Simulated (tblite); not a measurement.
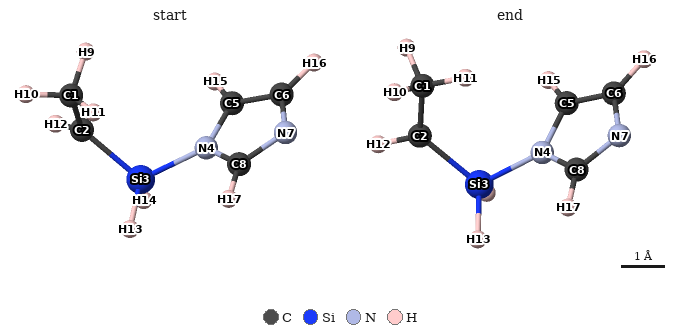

The structure of C$_{5}$H$_{9}$N$_{2}$Si (multiplicity 2) before (left) and after (right) a relaxation, at one scale.

The picture is a ball-and-stick view, seen face on.

Theory: GFN2-xTB geometry optimisation, gas phase in tblite. 

**Describe what moved and what it gained.**

After 118 geometry steps the energy has fallen by 0.242 eV. The atom that moves furthest after the best rigid fit is H11 (1.33 Å). Largest moves by element: H 1.33 Å, C 0.41 Å, N 0.20 Å, Si 0.18 Å. Near-neighbour distances that change, for instance: C2–Si3 1.809 → 1.847 Å, C5–C6 1.387 → 1.360 Å, N7–C8 1.321 → 1.298 Å, C6–H16 1.085 → 1.072 Å. Among the angles between lasting bonds that change: C2–Si3–H13 109.2° → 115.1°, N4–Si3–H13 109.3° → 103.6°, C1–C2–H12 119.9° → 115.0°. Among other motions, torsion angles change about C2–Si3 by about 40°, C1–C2 by about 20°. Cost: 0.86 s on 1 thread of Arm Neoverse V1, on a shared host.
